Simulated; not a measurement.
# BrF3H3HfN: the cost of one run

Method: RKS B3LYP-D4/def2-SVP.

## Step 1: The starting structure

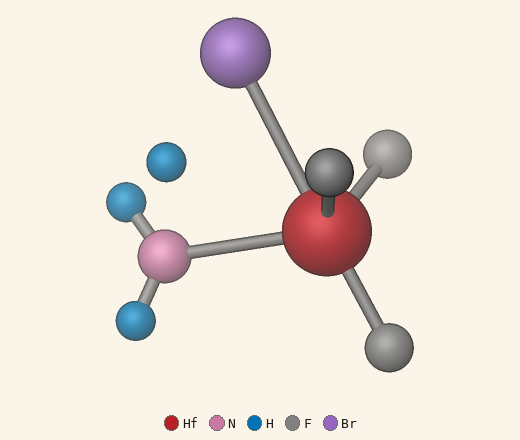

Start, viewed from a chosen angle; hafnium red, nitrogen pink, hydrogen blue, fluorine grey, bromine purple.

Structure file:

```xyz
9

Hf    0.0000    0.0000    0.0000
N     0.0000    0.0000    2.5600
H    -0.8770   -0.2713    3.0900
H     0.8770    0.2713    3.0900
F     1.8671    0.0000   -0.6593
F    -0.9326    1.6157   -0.6593
F    -0.9326   -1.6157   -0.6593
Br   -2.8469    0.0091    0.9460
H    -1.3898    0.0044    2.2892
```

## Step 2: A restrained relaxation towards end A

Springs on the bonds that form and break draw the guess towards this end; the thresholds are loose.

File input.yaml:

```yaml
crystal:
  periodic: [false, false, false]
  atoms:
    - { symbol: Hf, position_ang: [0.0, 0.0, 0.0] }
    - { symbol: "N", position_ang: [0.0, 0.0, 2.56] }
    - { symbol: H, position_ang: [-0.877, -0.2713, 3.09] }
    - { symbol: H, position_ang: [0.877, 0.2713, 3.09] }
    - { symbol: F, position_ang: [1.8671, 0.0, -0.6593] }
    - { symbol: F, position_ang: [-0.9326, 1.6157, -0.6593] }
    - { symbol: F, position_ang: [-0.9326, -1.6157, -0.6593] }
    - { symbol: Br, position_ang: [-2.8469, 0.0091, 0.946] }
    - { symbol: H, position_ang: [-1.3898, 0.0044, 2.2892] }
basis:
  gaussian: { orbitals: def2-SVP }
hamiltonian:
  xc: b3lyp
  dispersion: d4
relax:
  f_tol: 0.15
  max_steps: 25
  restrain:
    - { distance: [0, 7], at: 3.9, k: 30.0 }
    - { distance: [8, 1], at: 2.26, k: 30.0 }
    - { distance: [0, 1], at: 2.21, k: 30.0 }
    - { distance: [8, 7], at: 1.55, k: 30.0 }
```

The run is started by

```console
dft run input.yaml --threads 4 --pin off --max-ram 5120MiB --backend cpu --events-out ev --progress --plain --runs-dir out
```

What time and memory should one allow on 4 threads of Arm Neoverse V1, shared host?

About 34 s, with a peak of 0.39 GiB.
